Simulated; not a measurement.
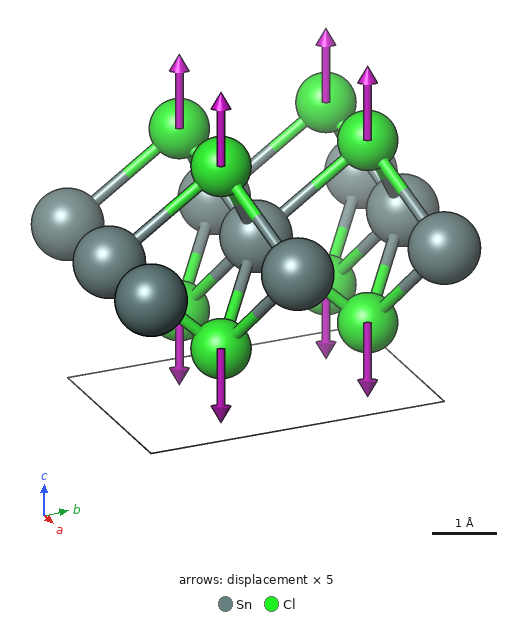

A relaxation of a slab of composition SnCl₂ (coarse preliminary run). The starting structure is drawn; purple arrows show the displacements (the part carried along by the change of the cell is left out), 5 times their true length.

The picture is a ball-and-stick view of the 2 × 2 repeat of the cell, outlined in the plane, without the vacuum, seen slightly off an axis.

These are results of DFT PBE+D3(BJ), scalar-relativistic, plane waves, PAW, not measurements. (plane-wave cutoff 420 eV; k-point mesh 9 × 9 × 1; occupations gaussian; smearing width 0.1 eV; no spin polarisation; cell and atoms relaxed; force threshold 0.05 eV/Å; at most 80 steps)

**Which element moves most?**

Chlorine: up to 0.24 Å, against 0.00 Å for tin.

**Describe the change and its energy.**

The energy falls by 6.872 eV per cell of the calculation in 10 accepted moves (12 points after the start). Largest force component: 10 eV/Å at the start, 0.012 eV/Å at the end. At 2 points the geometry stayed and the basis and grid were re-selected for the new cell (energy shift of 83.3 meV per cell of the calculation at most each time). The largest moves relative to the cell and the layer's centre, 0.24 Å, are those of Cl atoms. Sn stays in place. In the plane the drawn cell goes a 6.234 → 8.071 Å (+29.5 %), b 6.234 → 8.071 Å (+29.5 %). Some distances before and after: Cl–Sn 2.319 → 2.887 Å. Among the angles between lasting bonds that change: Cl–Sn–Cl 78.2° → 72.4°, Cl–Sn–Cl 84.4° → 88.7°, Sn–Cl–Sn 84.4° → 88.7°. The run took of the order of 90 core-seconds on a shared host.
